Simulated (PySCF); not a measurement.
Si$_{2}$H$_{6}$O: NMR shielding calculation

The run: NMR shielding calculation of Si$_{2}$H$_{6}$O (disilanol). Method and program: GIAO KT2/STO-3G NMR shielding, non-relativistic, gas phase (PySCF 2.14.0).

Some settings of this run were made unusual or wrong on purpose. The geometry comes from this level: GFN2-xTB, MD frame at 6900 fs, 450 K. Figures and captions count atoms from 1; the log counts them from 0 in places.

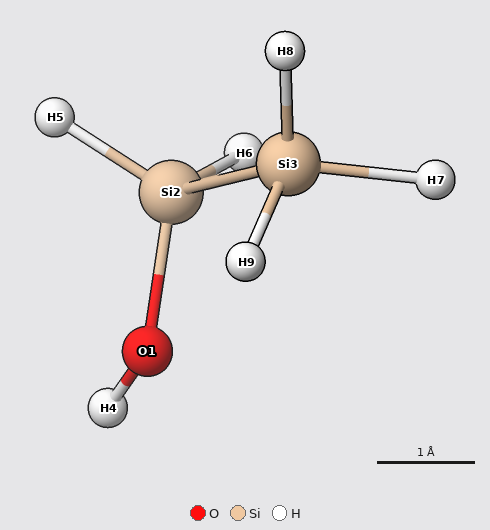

*The structure as given in the input (ball-and-stick view, seen at an oblique angle; atoms are numbered from 1 in the order of the input).*

Input:
```
{"job": {"kind": "nmr", "xc": "KT2", "basis": "STO-3G", "pop": false}, "charge": 0, "multiplicity": 1}
O     -1.643762    -3.641284     0.440886
Si    -0.529577    -2.399859     0.418449
Si    -1.766132    -0.952030    -0.874828
H     -1.561360    -4.463374     0.993798
H      0.774855    -2.773020    -0.061687
H     -0.195008    -1.824883     1.716945
H     -2.656144    -0.023960    -0.021655
H     -1.236789    -0.030023    -1.839870
H     -2.628708    -1.751741    -1.757239
```

The first line tells a small driver script what to run in PySCF; the rest is the geometry in Å.

Launched with:
```bash
OMP_NUM_THREADS=1 python <driver script> task.json out
```

What the program printed:
```
coarse grid: 8056 points
cycle   1  E = -656.0559934582  dE = -1.522e-01  |g| = 5.654e-01  |ddm| = 3.161e+00
cycle   2  E = -655.6111427688  dE =  4.449e-01  |g| = 1.393e+00  |ddm| = 2.793e+00
cycle   3  E = -656.1760609116  dE = -5.649e-01  |g| = 7.206e-02  |ddm| = 2.036e+00
cycle   4  E = -656.1780337218  dE = -1.973e-03  |g| = 2.389e-02  |ddm| = 1.686e-01
cycle   5  E = -656.1782838917  dE = -2.502e-04  |g| = 4.550e-03  |ddm| = 5.015e-02
cycle   6  E = -656.1782935056  dE = -9.614e-06  |g| = 5.091e-04  |ddm| = 9.762e-03
final grid: 67296 points
cycle   7  E = -656.2146353408  dE = -2.233e-05  |g| = 7.648e-03  |ddm| = 2.335e-02
cycle   8  E = -656.2146171390  dE =  1.820e-05  |g| = 1.031e-02  |ddm| = 2.860e-02
cycle   9  E = -656.2146550874  dE = -3.795e-05  |g| = 1.012e-03  |ddm| = 1.764e-02
cycle  10  E = -656.2146554701  dE = -3.827e-07  |g| = 1.586e-04  |ddm| = 1.994e-03
cycle  11  E = -656.2146554815  dE = -1.137e-08  |g| = 2.053e-05  |ddm| = 3.091e-04
cycle  12  E = -656.2146554817  dE = -1.905e-10  |g| = 2.086e-06  |ddm| = 4.183e-05
```

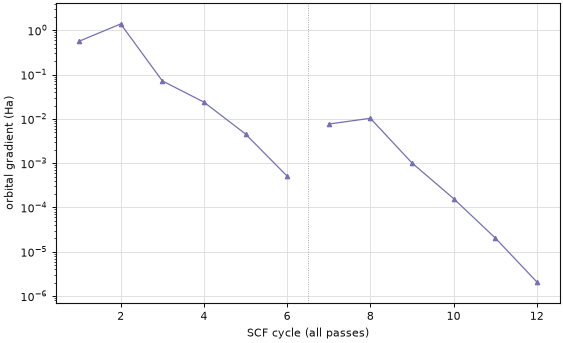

*Convergence of the self-consistent field: orbital gradient against the SCF cycle. The dotted line marks the change from a coarse to the final integration grid.*

The first 6 cycles use a coarse grid, the final grid takes over at cycle 7, and the field converges after 12 cycles in all.

```
converged SCF energy = -656.2146554817

GIAO shielding tensors (ppm)
atom      isotropic    diamagn.    paramagn.     s11        s22        s33       span
  0 O      389.072     375.179      13.893    245.349    404.198    517.670    272.320
  1 Si     548.604     868.978    -320.374    479.314    508.523    657.976    178.662
  2 Si     608.808     870.114    -261.307    579.294    597.613    649.516     70.221
  3 H       35.418      27.871       7.547     29.045     31.180     46.028     16.983
  4 H       30.800      32.564      -1.764     27.220     27.763     37.417     10.198
  5 H       30.633      33.237      -2.604     26.968     27.878     37.053     10.085
  6 H       30.372      30.608      -0.236     26.535     28.065     36.517      9.982
  7 H       31.705      33.273      -1.568     28.224     28.275     38.615     10.392
  8 H       31.105      29.334       1.771     26.305     29.541     37.469     11.163
```

What the run reported:

| quantity | value |
| --- | --- |
| outcome | converged |
| total energy | −656.214655 hartree |
| HOMO | −2.78 eV |
| LUMO | 4.42 eV |
| dipole moment | 1.61 D |
| isotropic shielding, O | 389.1 ppm |
| isotropic shielding, Si | 548.6 to 608.8 ppm |
| isotropic shielding, H | 30.4 to 35.4 ppm |
| hardware | 1 CPU thread, shared host |
| wall time | 1.9 s |
| peak memory | 0.39 GiB |

Some settings of this run were drawn to be unusual or wrong. It converged; results that depend on the unusual settings are not reference values.

Hardware used: one thread of Arm Neoverse V1. The machine was shared with other jobs.
